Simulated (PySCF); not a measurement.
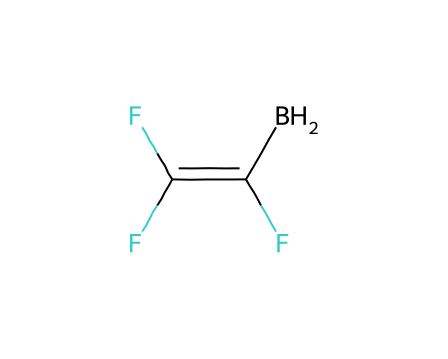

The computed structure is the end point of a GFN2-xTB optimisation. No frequency run is at hand to confirm it as a minimum. Method: PBE0/def2-SVPD, gas phase (PySCF 2.14.0). Excitations: vertical, linear response.

### What is the mean static polarisability?

43.7 bohr³.

### What is the lowest vertical singlet excitation?

5.21 eV.

### What is the HOMO–LUMO gap?

5.71 eV.

### Estimate the dipole moment.

0.86 D.

The geometry is semi-empirical. Around B such bond lengths and angles can be off by a tenth of an ångström or more and by several degrees, and values that hang on the shape move with them.

A run of the TDDFT PBE0/def2-SVPD calculation behind this (8 atoms in its input) took 11 s (wall time) on one thread of Arm Neoverse V2, with a peak memory of 0.59 GiB. The host was shared with other jobs, which can slow a run.
